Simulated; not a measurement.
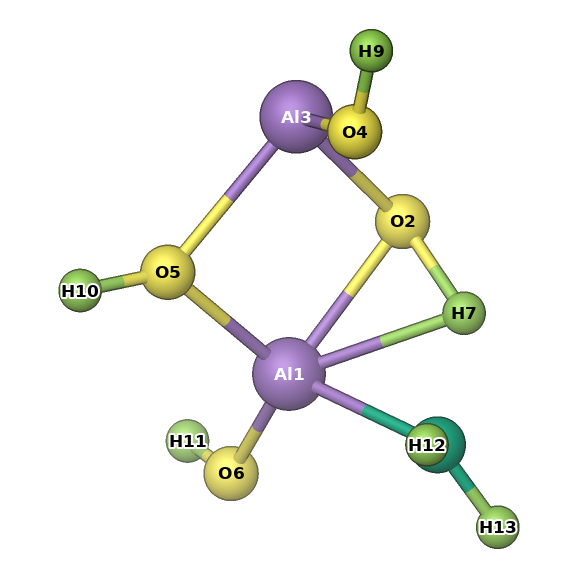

Source: calculation with the program.

Al3 lies behind O4. The molecule seen a little off the O4–Al3 bond, O4 in front. Distant atoms are faded towards the background colour. Charge 0, doublet. Geometry: start.

Question: What is the torsion angle H9–O4–Al3–O2? The sign is positive where the front bond must turn clockwise to cover the back bond.

Answer: 130°, anticlinal.

Run time: the PBE0-D4/def2-SVP run behind this (13 atoms in its input) needed 2.8 min of wall time on 4 threads of AMD EPYC 7R13. The host was shared with other jobs. The program was a development build.
